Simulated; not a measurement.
# PbO₂: infrared and Raman lines

A single layer of PbO₂ with a hexagonal cell, 2.1 Å from its lowest to its highest nuclei; a = 3.414 Å in the plane. Zone-centre modes computed with PBE by linear response. Each line is drawn with a width of 12 cm⁻¹, chosen for the plot; the lines are those of transverse modes.

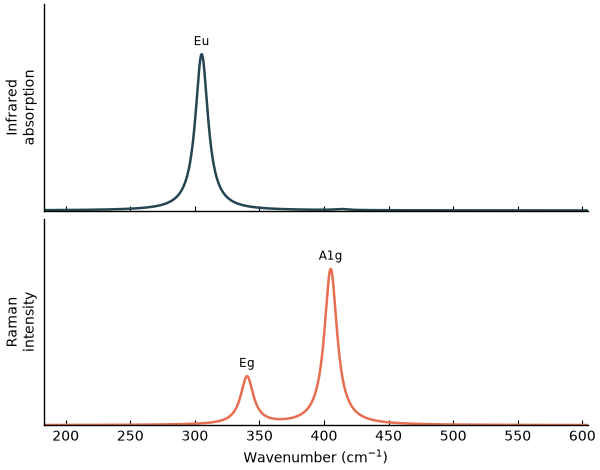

## Questions

1. At which wavenumber is the strongest infrared line?
2. How many lines does the infrared spectrum show, counting those above 3 % of the strongest?
3. Is there a mode that shows in both spectra, and what does that say about the crystal?

## Answers

1. 305.3 cm⁻¹.
2. One, although there are 6 optical modes at the zone centre.
3. No. That fits a crystal with a centre of inversion.

```
frequency (cm⁻¹)  modes  symmetry  infrared (strongest = 100)  Raman (strongest = 100)
           305.3      2        Eu                         100                        0
           340.4      2        Eg                           0                       31
           405.2      1       A1g                           0                      100
           413.7      1       A2u                         0.7                        0
```

Run time: 4 min on 4 threads of Intel Xeon Platinum 8375C at 2.90GHz (Ice Lake), shared host (DFPT phonons and Raman tensors, PBE, PbO2, 3 atoms, k-mesh 12×12×1, cutoff 420 eV).
